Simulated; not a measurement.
# Run report: GeSiH7F, molecular dynamics (part 1 of 3)

System: GeSiH7F.
Method: RKS r2SCAN/def2-SVP.

It belongs to a series of runs on one base structure; here: dynamics from the highest image of the converged band. Figures and captions count atoms from 1; the log counts them from 0 in places.

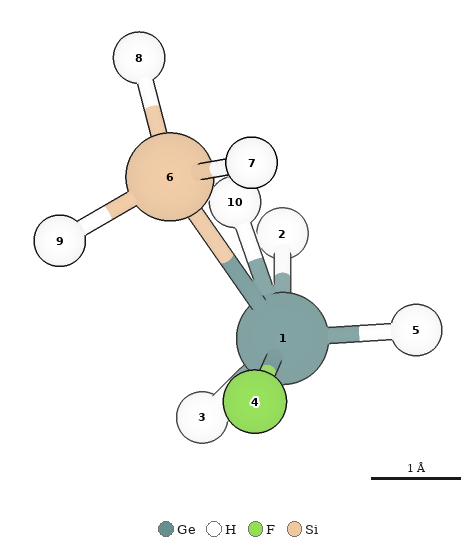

**Figure 1.** The input geometry (ball-and-stick view, seen at an oblique angle; atoms are numbered from 1 in the order of the input). Sticks mark near contacts. Bond lengths as drawn: F–Ge 1.82 Å, Ge–H 1.52 to 1.77 Å, Ge–Si 2.66 Å and H–Si 1.49 to 1.50 Å.

The input:
```yaml
crystal:
  periodic: [false, false, false]
  atoms:
    - { symbol: Ge, position_ang: [-0.109575, -0.124947, 0.033092] }
    - { symbol: H, position_ang: [0.308592, -0.837272, 1.601718] }
    - { symbol: H, position_ang: [0.864791, 1.01445, 0.298148] }
    - { symbol: F, position_ang: [-1.119795, 0.66906, -1.256224] }
    - { symbol: H, position_ang: [0.084453, -1.483507, -0.626692] }
    - { symbol: Si, position_ang: [-2.538489, 0.257114, 1.047709] }
    - { symbol: H, position_ang: [-3.374914, -0.504402, 0.084148] }
    - { symbol: H, position_ang: [-2.906208, -0.147991, 2.444288] }
    - { symbol: H, position_ang: [-2.674207, 1.731543, 0.91776] }
    - { symbol: H, position_ang: [-0.859149, -0.428847, 1.485651] }
basis:
  gaussian: { orbitals: def2-SVP }
hamiltonian:
  xc: r2scan
md:
  timestep: 0.5
  n_steps: 200
  ensemble: nve
  temperature: 300.0
  initial_velocities: maxwell_boltzmann
  seed: 8227
```

Run on 4 threads of Arm Neoverse V2, 24 GiB of memory available, shared host.

Command:
```bash
dft run input.yaml --threads 4 --pin off --max-ram 5120MiB --backend cpu --events-out ev --progress --plain --runs-dir out
```

The program's output:
```
Engine: dft, aarch64-unknown-linux-gnu
Functional definition: r2SCAN
  parameter k0 = 0.174
  parameter k1 = 0.065
  parameter a1 = 4.9479
  exchange = r2scan_x(k0 = k0, k1 = k1, a1 = a1)
  correlation = r2scan_c
1101 factors; their error is unknown
mean field evaluation 1: about -67208.1469 eV, gradient 3.7e1 eV
mean field evaluation 2: about -67196.1720 eV, gradient 9.3e1 eV
mean field evaluation 4: about -67210.2545 eV, gradient 4.5e0 eV
mean field evaluation 8: about -67210.2913 eV, gradient 4.6e-2 eV
mean field evaluation 16: about -67210.2131 eV, gradient 3.0e-5 eV
mean field -67210.21313577 eV, -2469.9297760209 hartree, gradient 4.8e-6 eV, S^2 0.000000; 0 other end points of the search recorded, 0 dependent functions left out
the calculation of the forces begins
reference -67210.21314618 eV, -2469.9297764035 hartree; 31, 31 occupied and 68, 68 virtual orbitals, 1101 factors
md step     0: t =     0.00 fs  T =   300.0 K  F+E_penalty+E_count = -67210.21313577 eV  E_kin = 0.310224 eV  conserved = -67209.90291177 eV  (28 SCF iters)
these checks for a lower state are left out or cut short: starts, cluster_reference, orbital_swaps, neighbouring_geometries, increment
1101 factors; their error is unknown
mean field -67210.20808672 eV, -2469.9295904716 hartree, gradient 2.5e-5 eV, S^2 0.000000; 0 other end points of the search recorded, 0 dependent functions left out
the calculation of the forces begins
reference -67210.20809713 eV, -2469.9295908543 hartree; 31, 31 occupied and 68, 68 virtual orbitals, 1101 factors
md step     1: t =     0.50 fs  T =   295.1 K  F+E_penalty+E_count = -67210.20808672 eV  E_kin = 0.305208 eV  conserved = -67209.90287874 eV  (30 SCF iters)
[... from here on the SCF iterations and repeated set-up lines of each step are left out, up to the last step ...]
md step     2: t =     1.00 fs  T =   281.1 K  F+E_penalty+E_count = -67210.19342954 eV  E_kin = 0.290678 eV  conserved = -67209.90275149 eV  (31 SCF iters)
md step     3: t =     1.50 fs  T =   259.8 K  F+E_penalty+E_count = -67210.17123674 eV  E_kin = 0.268691 eV  conserved = -67209.90254578 eV  (30 SCF iters)
md step     4: t =     2.00 fs  T =   234.5 K  F+E_penalty+E_count = -67210.14481508 eV  E_kin = 0.242524 eV  conserved = -67209.90229138 eV  (31 SCF iters)
md step     5: t =     2.50 fs  T =   209.1 K  F+E_penalty+E_count = -67210.11820896 eV  E_kin = 0.216175 eV  conserved = -67209.90203348 eV  (32 SCF iters)
md step     6: t =     3.00 fs  T =   187.3 K  F+E_penalty+E_count = -67210.09550341 eV  E_kin = 0.193684 eV  conserved = -67209.90181896 eV  (32 SCF iters)
md step     7: t =     3.50 fs  T =   172.5 K  F+E_penalty+E_count = -67210.08009036 eV  E_kin = 0.178404 eV  conserved = -67209.90168602 eV  (31 SCF iters)
md step     8: t =     4.00 fs  T =   166.7 K  F+E_penalty+E_count = -67210.07408221 eV  E_kin = 0.172432 eV  conserved = -67209.90165049 eV  (31 SCF iters)
md step     9: t =     4.50 fs  T =   170.5 K  F+E_penalty+E_count = -67210.07805816 eV  E_kin = 0.176355 eV  conserved = -67209.90170274 eV  (31 SCF iters)
md step    10: t =     5.00 fs  T =   183.2 K  F+E_penalty+E_count = -67210.09121476 eV  E_kin = 0.189405 eV  conserved = -67209.90181010 eV  (31 SCF iters)
md step    11: t =     5.50 fs  T =   203.0 K  F+E_penalty+E_count = -67210.11186834 eV  E_kin = 0.209940 eV  conserved = -67209.90192811 eV  (31 SCF iters)
md step    12: t =     6.00 fs  T =   228.4 K  F+E_penalty+E_count = -67210.13814556 eV  E_kin = 0.236133 eV  conserved = -67209.90201225 eV  (31 SCF iters)
md step    13: t =     6.50 fs  T =   257.9 K  F+E_penalty+E_count = -67210.16868052 eV  E_kin = 0.266652 eV  conserved = -67209.90202837 eV  (31 SCF iters)
md step    14: t =     7.00 fs  T =   291.3 K  F+E_penalty+E_count = -67210.20316935 eV  E_kin = 0.301213 eV  conserved = -67209.90195597 eV  (31 SCF iters)
md step    15: t =     7.50 fs  T =   329.7 K  F+E_penalty+E_count = -67210.24271256 eV  E_kin = 0.340919 eV  conserved = -67209.90179371 eV  (31 SCF iters)
md step    16: t =     8.00 fs  T =   375.5 K  F+E_penalty+E_count = -67210.28989054 eV  E_kin = 0.388330 eV  conserved = -67209.90156054 eV  (31 SCF iters)
md step    17: t =     8.50 fs  T =   432.4 K  F+E_penalty+E_count = -67210.34849430 eV  E_kin = 0.447175 eV  conserved = -67209.90131932 eV  (30 SCF iters)
md step    18: t =     9.00 fs  T =   504.2 K  F+E_penalty+E_count = -67210.42263275 eV  E_kin = 0.521418 eV  conserved = -67209.90121462 eV  (28 SCF iters)
md step    19: t =     9.50 fs  T =   592.9 K  F+E_penalty+E_count = -67210.51468328 eV  E_kin = 0.613148 eV  conserved = -67209.90153491 eV  (29 SCF iters)
md step    20: t =    10.00 fs  T =   694.8 K  F+E_penalty+E_count = -67210.62126841 eV  E_kin = 0.718497 eV  conserved = -67209.90277186 eV  (28 SCF iters)
md step    21: t =    10.50 fs  T =   794.3 K  F+E_penalty+E_count = -67210.72681316 eV  E_kin = 0.821339 eV  conserved = -67209.90547392 eV  (28 SCF iters)
md step    22: t =    11.00 fs  T =   859.2 K  F+E_penalty+E_count = -67210.79778026 eV  E_kin = 0.888440 eV  conserved = -67209.90934020 eV  (28 SCF iters)
md step    23: t =    11.50 fs  T =   851.9 K  F+E_penalty+E_count = -67210.79200411 eV  E_kin = 0.880927 eV  conserved = -67209.91107730 eV  (28 SCF iters)
md step    24: t =    12.00 fs  T =   779.3 K  F+E_penalty+E_count = -67210.71045158 eV  E_kin = 0.805832 eV  conserved = -67209.90461929 eV  (28 SCF iters)
md step    25: t =    12.50 fs  T =   750.4 K  F+E_penalty+E_count = -67210.66974584 eV  E_kin = 0.775964 eV  conserved = -67209.89378231 eV  (29 SCF iters)
md step    26: t =    13.00 fs  T =   896.3 K  F+E_penalty+E_count = -67210.82354334 eV  E_kin = 0.926878 eV  conserved = -67209.89666524 eV  (29 SCF iters)
md step    27: t =    13.50 fs  T =  1180.8 K  F+E_penalty+E_count = -67211.13046665 eV  E_kin = 1.220992 eV  conserved = -67209.90947485 eV  (30 SCF iters)
md step    28: t =    14.00 fs  T =  1438.2 K  F+E_penalty+E_count = -67211.40191958 eV  E_kin = 1.487200 eV  conserved = -67209.91471985 eV  (28 SCF iters)
md step    29: t =    14.50 fs  T =  1571.7 K  F+E_penalty+E_count = -67211.53745697 eV  E_kin = 1.625304 eV  conserved = -67209.91215274 eV  (29 SCF iters)
md step    30: t =    15.00 fs  T =  1593.2 K  F+E_penalty+E_count = -67211.55527233 eV  E_kin = 1.647469 eV  conserved = -67209.90780334 eV  (29 SCF iters)
md step    31: t =    15.50 fs  T =  1554.9 K  F+E_penalty+E_count = -67211.51233968 eV  E_kin = 1.607938 eV  conserved = -67209.90440200 eV  (29 SCF iters)
md step    32: t =    16.00 fs  T =  1504.9 K  F+E_penalty+E_count = -67211.45842168 eV  E_kin = 1.556200 eV  conserved = -67209.90222172 eV  (28 SCF iters)
md step    33: t =    16.50 fs  T =  1476.0 K  F+E_penalty+E_count = -67211.42724780 eV  E_kin = 1.526341 eV  conserved = -67209.90090660 eV  (28 SCF iters)
md step    34: t =    17.00 fs  T =  1488.8 K  F+E_penalty+E_count = -67211.43973204 eV  E_kin = 1.539531 eV  conserved = -67209.90020130 eV  (28 SCF iters)
md step    35: t =    17.50 fs  T =  1553.9 K  F+E_penalty+E_count = -67211.50703574 eV  E_kin = 1.606898 eV  conserved = -67209.90013735 eV  (28 SCF iters)
md step    36: t =    18.00 fs  T =  1671.8 K  F+E_penalty+E_count = -67211.62984156 eV  E_kin = 1.728744 eV  conserved = -67209.90109790 eV  (29 SCF iters)
md step    37: t =    18.50 fs  T =  1826.7 K  F+E_penalty+E_count = -67211.79274677 eV  E_kin = 1.888921 eV  conserved = -67209.90382560 eV  (29 SCF iters)
md step    38: t =    19.00 fs  T =  1977.9 K  F+E_penalty+E_count = -67211.95434739 eV  E_kin = 2.045294 eV  conserved = -67209.90905349 eV  (26 SCF iters)
md step    39: t =    19.50 fs  T =  2054.9 K  F+E_penalty+E_count = -67212.04062326 eV  E_kin = 2.124926 eV  conserved = -67209.91569726 eV  (28 SCF iters)
md step    40: t =    20.00 fs  T =  1986.3 K  F+E_penalty+E_count = -67211.97091434 eV  E_kin = 2.054000 eV  conserved = -67209.91691399 eV  (28 SCF iters)
md step    41: t =    20.50 fs  T =  1800.9 K  F+E_penalty+E_count = -67211.76511557 eV  E_kin = 1.862253 eV  conserved = -67209.90286301 eV  (28 SCF iters)
md step    42: t =    21.00 fs  T =  1702.8 K  F+E_penalty+E_count = -67211.64976561 eV  E_kin = 1.760832 eV  conserved = -67209.88893371 eV  (28 SCF iters)
md step    43: t =    21.50 fs  T =  1847.8 K  F+E_penalty+E_count = -67211.81276606 eV  E_kin = 1.910816 eV  conserved = -67209.90194960 eV  (28 SCF iters)
md step    44: t =    22.00 fs  T =  2089.8 K  F+E_penalty+E_count = -67212.07821147 eV  E_kin = 2.161018 eV  conserved = -67209.91719313 eV  (28 SCF iters)
md step    45: t =    22.50 fs  T =  2212.4 K  F+E_penalty+E_count = -67212.20474940 eV  E_kin = 2.287840 eV  conserved = -67209.91690977 eV  (28 SCF iters)
md step    46: t =    23.00 fs  T =  2173.9 K  F+E_penalty+E_count = -67212.15832608 eV  E_kin = 2.247992 eV  conserved = -67209.91033442 eV  (30 SCF iters)
md step    47: t =    23.50 fs  T =  2043.9 K  F+E_penalty+E_count = -67212.01820952 eV  E_kin = 2.113519 eV  conserved = -67209.90469087 eV  (28 SCF iters)
md step    48: t =    24.00 fs  T =  1899.2 K  F+E_penalty+E_count = -67211.86525989 eV  E_kin = 1.963944 eV  conserved = -67209.90131560 eV  (28 SCF iters)
md step    49: t =    24.50 fs  T =  1791.0 K  F+E_penalty+E_count = -67211.75161777 eV  E_kin = 1.852005 eV  conserved = -67209.89961298 eV  (28 SCF iters)
md step    50: t =    25.00 fs  T =  1746.2 K  F+E_penalty+E_count = -67211.70473590 eV  E_kin = 1.805754 eV  conserved = -67209.89898166 eV  (29 SCF iters)
md step    51: t =    25.50 fs  T =  1775.1 K  F+E_penalty+E_count = -67211.73483087 eV  E_kin = 1.835574 eV  conserved = -67209.89925668 eV  (28 SCF iters)
md step    52: t =    26.00 fs  T =  1872.7 K  F+E_penalty+E_count = -67211.83723403 eV  E_kin = 1.936550 eV  conserved = -67209.90068431 eV  (28 SCF iters)
md step    53: t =    26.50 fs  T =  2016.0 K  F+E_penalty+E_count = -67211.98866716 eV  E_kin = 2.084673 eV  conserved = -67209.90399427 eV  (28 SCF iters)
md step    54: t =    27.00 fs  T =  2155.2 K  F+E_penalty+E_count = -67212.13836895 eV  E_kin = 2.228629 eV  conserved = -67209.90974011 eV  (27 SCF iters)
md step    55: t =    27.50 fs  T =  2212.6 K  F+E_penalty+E_count = -67212.20443451 eV  E_kin = 2.288033 eV  conserved = -67209.91640182 eV  (27 SCF iters)
md step    56: t =    28.00 fs  T =  2119.7 K  F+E_penalty+E_count = -67212.10796621 eV  E_kin = 2.191891 eV  conserved = -67209.91607509 eV  (27 SCF iters)
md step    57: t =    28.50 fs  T =  1927.5 K  F+E_penalty+E_count = -67211.89305372 eV  E_kin = 1.993142 eV  conserved = -67209.89991151 eV  (26 SCF iters)
md step    58: t =    29.00 fs  T =  1859.0 K  F+E_penalty+E_count = -67211.81090446 eV  E_kin = 1.922393 eV  conserved = -67209.88851185 eV  (28 SCF iters)
md step    59: t =    29.50 fs  T =  2039.7 K  F+E_penalty+E_count = -67212.01363101 eV  E_kin = 2.109180 eV  conserved = -67209.90445125 eV  (28 SCF iters)
md step    60: t =    30.00 fs  T =  2288.0 K  F+E_penalty+E_count = -67212.28403913 eV  E_kin = 2.366025 eV  conserved = -67209.91801441 eV  (27 SCF iters)
md step    61: t =    30.50 fs  T =  2400.6 K  F+E_penalty+E_count = -67212.39857589 eV  E_kin = 2.482420 eV  conserved = -67209.91615577 eV  (27 SCF iters)
md step    62: t =    31.00 fs  T =  2357.8 K  F+E_penalty+E_count = -67212.34751621 eV  E_kin = 2.438148 eV  conserved = -67209.90936868 eV  (27 SCF iters)
md step    63: t =    31.50 fs  T =  2235.8 K  F+E_penalty+E_count = -67212.21605615 eV  E_kin = 2.312045 eV  conserved = -67209.90401133 eV  (28 SCF iters)
md step    64: t =    32.00 fs  T =  2109.4 K  F+E_penalty+E_count = -67212.08218312 eV  E_kin = 2.181257 eV  conserved = -67209.90092585 eV  (28 SCF iters)
md step    65: t =    32.50 fs  T =  2025.6 K  F+E_penalty+E_count = -67211.99406584 eV  E_kin = 2.094628 eV  conserved = -67209.89943826 eV  (28 SCF iters)
md step    66: t =    33.00 fs  T =  2008.4 K  F+E_penalty+E_count = -67211.97589097 eV  E_kin = 2.076893 eV  conserved = -67209.89899768 eV  (29 SCF iters)
md step    67: t =    33.50 fs  T =  2065.0 K  F+E_penalty+E_count = -67212.03487282 eV  E_kin = 2.135371 eV  conserved = -67209.89950147 eV  (29 SCF iters)
md step    68: t =    34.00 fs  T =  2186.7 K  F+E_penalty+E_count = -67212.16255162 eV  E_kin = 2.261231 eV  conserved = -67209.90132026 eV  (28 SCF iters)
md step    69: t =    34.50 fs  T =  2344.6 K  F+E_penalty+E_count = -67212.32970100 eV  E_kin = 2.424506 eV  conserved = -67209.90519490 eV  (28 SCF iters)
md step    70: t =    35.00 fs  T =  2481.3 K  F+E_penalty+E_count = -67212.47734670 eV  E_kin = 2.565813 eV  conserved = -67209.91153377 eV  (27 SCF iters)
md step    71: t =    35.50 fs  T =  2513.5 K  F+E_penalty+E_count = -67212.51696175 eV  E_kin = 2.599139 eV  conserved = -67209.91782283 eV  (27 SCF iters)
md step    72: t =    36.00 fs  T =  2383.9 K  F+E_penalty+E_count = -67212.37983910 eV  E_kin = 2.465187 eV  conserved = -67209.91465192 eV  (27 SCF iters)
md step    73: t =    36.50 fs  T =  2181.7 K  F+E_penalty+E_count = -67212.15240600 eV  E_kin = 2.256084 eV  conserved = -67209.89632156 eV  (28 SCF iters)
md step    74: t =    37.00 fs  T =  2143.0 K  F+E_penalty+E_count = -67212.10645155 eV  E_kin = 2.216082 eV  conserved = -67209.89036944 eV  (29 SCF iters)
md step    75: t =    37.50 fs  T =  2332.1 K  F+E_penalty+E_count = -67212.32047643 eV  E_kin = 2.411577 eV  conserved = -67209.90889949 eV  (28 SCF iters)
md step    76: t =    38.00 fs  T =  2531.4 K  F+E_penalty+E_count = -67212.53652771 eV  E_kin = 2.617626 eV  conserved = -67209.91890199 eV  (25 SCF iters)
md step    77: t =    38.50 fs  T =  2572.4 K  F+E_penalty+E_count = -67212.57495978 eV  E_kin = 2.660023 eV  conserved = -67209.91493633 eV  (27 SCF iters)
md step    78: t =    39.00 fs  T =  2468.7 K  F+E_penalty+E_count = -67212.46085963 eV  E_kin = 2.552842 eV  conserved = -67209.90801764 eV  (27 SCF iters)
md step    79: t =    39.50 fs  T =  2303.8 K  F+E_penalty+E_count = -67212.28536504 eV  E_kin = 2.382305 eV  conserved = -67209.90306022 eV  (29 SCF iters)
md step    80: t =    40.00 fs  T =  2148.4 K  F+E_penalty+E_count = -67212.12196936 eV  E_kin = 2.221626 eV  conserved = -67209.90034340 eV  (29 SCF iters)
md step    81: t =    40.50 fs  T =  2044.7 K  F+E_penalty+E_count = -67212.01352319 eV  E_kin = 2.114387 eV  conserved = -67209.89913645 eV  (29 SCF iters)
md step    82: t =    41.00 fs  T =  2012.3 K  F+E_penalty+E_count = -67211.97978321 eV  E_kin = 2.080837 eV  conserved = -67209.89894665 eV  (30 SCF iters)
md step    83: t =    41.50 fs  T =  2054.1 K  F+E_penalty+E_count = -67212.02383867 eV  E_kin = 2.124094 eV  conserved = -67209.89974510 eV  (29 SCF iters)
md step    84: t =    42.00 fs  T =  2157.0 K  F+E_penalty+E_count = -67212.13248713 eV  E_kin = 2.230517 eV  conserved = -67209.90197029 eV  (29 SCF iters)
md step    85: t =    42.50 fs  T =  2286.1 K  F+E_penalty+E_count = -67212.27035081 eV  E_kin = 2.363974 eV  conserved = -67209.90637728 eV  (28 SCF iters)
md step    86: t =    43.00 fs  T =  2377.3 K  F+E_penalty+E_count = -67212.37133905 eV  E_kin = 2.458279 eV  conserved = -67209.91306029 eV  (27 SCF iters)
md step    87: t =    43.50 fs  T =  2346.8 K  F+E_penalty+E_count = -67212.34497778 eV  E_kin = 2.426729 eV  conserved = -67209.91824847 eV  (27 SCF iters)
md step    88: t =    44.00 fs  T =  2159.3 K  F+E_penalty+E_count = -67212.14423766 eV  E_kin = 2.232906 eV  conserved = -67209.91133119 eV  (27 SCF iters)
md step    89: t =    44.50 fs  T =  1949.4 K  F+E_penalty+E_count = -67211.90799163 eV  E_kin = 2.015828 eV  conserved = -67209.89216316 eV  (27 SCF iters)
md step    90: t =    45.00 fs  T =  1949.8 K  F+E_penalty+E_count = -67211.90934116 eV  E_kin = 2.016275 eV  conserved = -67209.89306588 eV  (28 SCF iters)
md step    91: t =    45.50 fs  T =  2150.5 K  F+E_penalty+E_count = -67212.13614682 eV  E_kin = 2.223740 eV  conserved = -67209.91240695 eV  (27 SCF iters)
md step    92: t =    46.00 fs  T =  2313.0 K  F+E_penalty+E_count = -67212.31036684 eV  E_kin = 2.391795 eV  conserved = -67209.91857166 eV  (26 SCF iters)
md step    93: t =    46.50 fs  T =  2311.3 K  F+E_penalty+E_count = -67212.30317945 eV  E_kin = 2.390046 eV  conserved = -67209.91313349 eV  (26 SCF iters)
md step    94: t =    47.00 fs  T =  2185.6 K  F+E_penalty+E_count = -67212.16655471 eV  E_kin = 2.260087 eV  conserved = -67209.90646721 eV  (26 SCF iters)
md step    95: t =    47.50 fs  T =  2020.7 K  F+E_penalty+E_count = -67211.99160139 eV  E_kin = 2.089561 eV  conserved = -67209.90204016 eV  (26 SCF iters)
md step    96: t =    48.00 fs  T =  1881.3 K  F+E_penalty+E_count = -67211.84508383 eV  E_kin = 1.945383 eV  conserved = -67209.89970048 eV  (27 SCF iters)
md step    97: t =    48.50 fs  T =  1804.0 K  F+E_penalty+E_count = -67211.76426736 eV  E_kin = 1.865529 eV  conserved = -67209.89873885 eV  (28 SCF iters)
md step    98: t =    49.00 fs  T =  1804.6 K  F+E_penalty+E_count = -67211.76491544 eV  E_kin = 1.866132 eV  conserved = -67209.89878346 eV  (28 SCF iters)
md step    99: t =    49.50 fs  T =  1882.1 K  F+E_penalty+E_count = -67211.84620124 eV  E_kin = 1.946278 eV  conserved = -67209.89992321 eV  (27 SCF iters)
md step   100: t =    50.00 fs  T =  2018.0 K  F+E_penalty+E_count = -67211.98944297 eV  E_kin = 2.086752 eV  conserved = -67209.90269079 eV  (27 SCF iters)
md step   101: t =    50.50 fs  T =  2169.4 K  F+E_penalty+E_count = -67212.15113914 eV  E_kin = 2.243332 eV  conserved = -67209.90780737 eV  (27 SCF iters)
md step   102: t =    51.00 fs  T =  2263.8 K  F+E_penalty+E_count = -67212.25576744 eV  E_kin = 2.340926 eV  conserved = -67209.91484153 eV  (26 SCF iters)
md step   103: t =    51.50 fs  T =  2217.4 K  F+E_penalty+E_count = -67212.21146170 eV  E_kin = 2.293018 eV  conserved = -67209.91844409 eV  (26 SCF iters)
md step   104: t =    52.00 fs  T =  2023.1 K  F+E_penalty+E_count = -67211.99958742 eV  E_kin = 2.092044 eV  conserved = -67209.90754325 eV  (26 SCF iters)
md step   105: t =    52.50 fs  T =  1857.9 K  F+E_penalty+E_count = -67211.81079809 eV  E_kin = 1.921166 eV  conserved = -67209.88963201 eV  (27 SCF iters)
md step   106: t =    53.00 fs  T =  1929.1 K  F+E_penalty+E_count = -67211.89226608 eV  E_kin = 1.994854 eV  conserved = -67209.89741176 eV  (28 SCF iters)
```

Run time: the r2SCAN/def2-SVP dynamics run behind this (10 atoms in its input) took 5.1 min of wall time on 4 threads of Arm Neoverse V2. The machine was shared, and the program was a development build.
